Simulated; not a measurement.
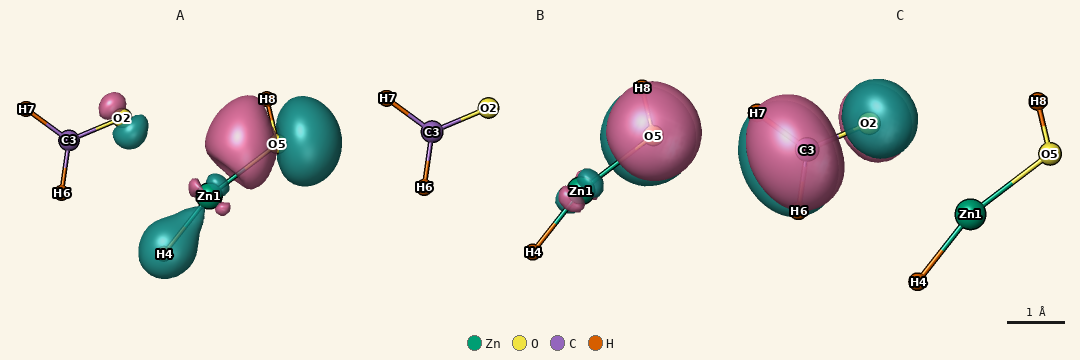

*H₂OZn···CH₂O. Three frontier orbitals at ±0.15 Å⁻³ᐟ² (teal and pink are the two phases), in no order.*

The product side of a reaction path; geometry: PBE0-D4/def2-TZVP; a saddle point, not a minimum.

These are results of an electronic-structure code, RKS PBE0-D4/def2-TZVPP, not measurements.

```xyz
8

Zn   -0.3436   -0.1093    1.4378
O     0.5172   -0.1125   -0.8264
C    -0.1768    0.4394   -1.6393
H    -1.6087    0.6698    1.0592
O     0.9495   -1.0035    2.2922
H    -1.1346    0.9078   -1.3526
H     0.1260    0.4931   -2.6988
H     1.6710   -1.2849    1.7278
```

Q: Order the three orbitals by energy and name them.

A: A is the HOMO−1 (−8.06 eV). It lies mainly on O5 (about 70 %), Zn1 (about 15 %) and H4 (about 5 %); it is symmetric in the molecular plane (an in-plane orbital: σ, lone-pair or in-plane π type); largely a lone pair of O5. B is the HOMO (−7.53 eV). By Hirshfeld shares it lies mainly on O5 (about 80 %) and Zn1 (about 10 %); it changes sign across the molecular plane (π type). C is the LUMO (−2.22 eV). Its weight (Hirshfeld) is mainly on C3 (about 55 %), O2 (about 30 %), H7 (about 5 %) and H6 (about 5 %); it changes sign across the molecular plane (π type); π-antibonding (a node) across O2–C3.

Q: What is the HOMO–LUMO gap?

A: 5.31 eV between the orbital energies.

Timing: the PBE0-D4/def2-TZVPP run behind this (8 atoms in its input) took 1.8 s (wall time) on 4 threads of virtual AMD Turin. Launch command: `dft run in.yaml --threads 4 --pin off --events-out ev --progress --plain --max-ram 9574MiB`. The host was shared, so the time is rough. The program was a development build.
